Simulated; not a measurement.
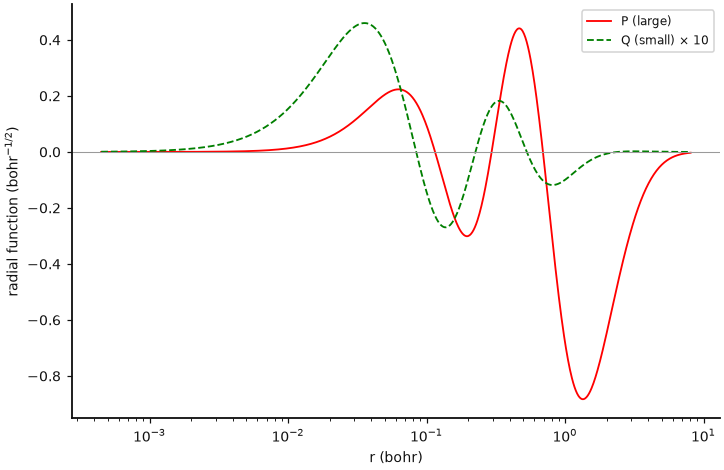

The neutral copernicium atom in the configuration [Rn] 5f14 6d10 7s2. The calculation used the in-house radial solver at this level: Dirac Kohn-Sham, relativistic LDA (MacDonald-Vosko exchange, VWN5 correlation), spin-unpolarised, spherical densities, finite nucleus.

The plot shows the large and small radial components of the 6d3/2 spinor.

Read the plot.

The spinor has κ = 2: the large component has l = 2 and 3 radial nodes (r = 0.115, 0.295 and 0.693 bohr), the small one has l = 1. The small component carries 0.025 % of the norm; ⟨r⟩ = 1.67 bohr and the eigenvalue is −10.5 eV.

The run behind this took 0.3 s of wall time on one thread (processor not recorded).
